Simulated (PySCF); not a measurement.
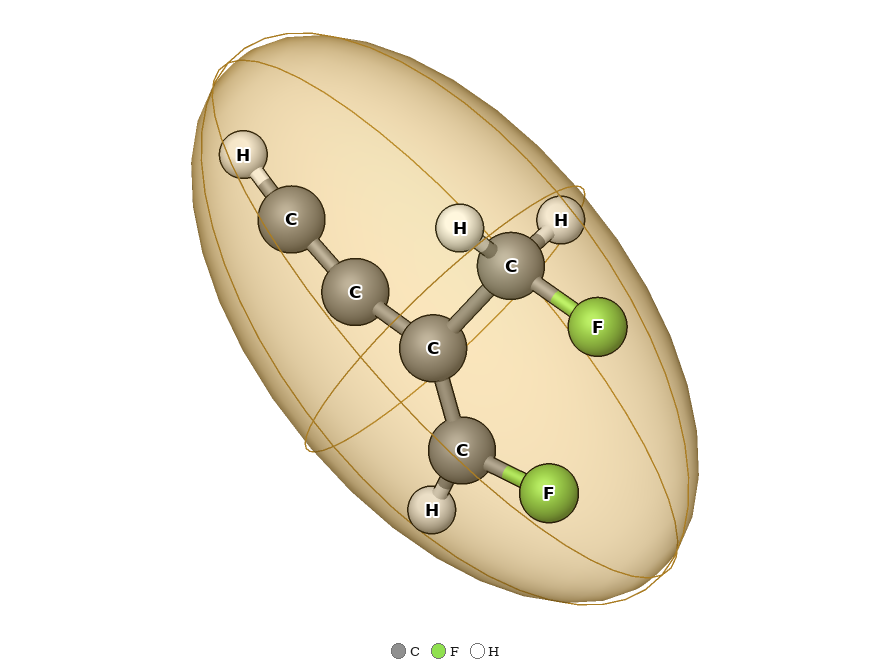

The ellipsoid shows the static dipole polarisability: its half-axes are proportional to the principal values. Geometry: a frame of a GFN2-xTB molecular-dynamics simulation, not a minimum. Computed with PBE0/def2-SVPD (PySCF 2.14.0).

**How large and how anisotropic is the polarisability?**

Principal values 40.4, 55.2, 91.5 bohr³; mean 62.4 bohr³ (9.24 Å³); anisotropy 45.5 bohr³, so the longest axis is 2.26 times the shortest.

The TDDFT PBE0/def2-SVPD run behind this (11 atoms in its input) needed 52 s of wall time on one thread (processor not recorded).
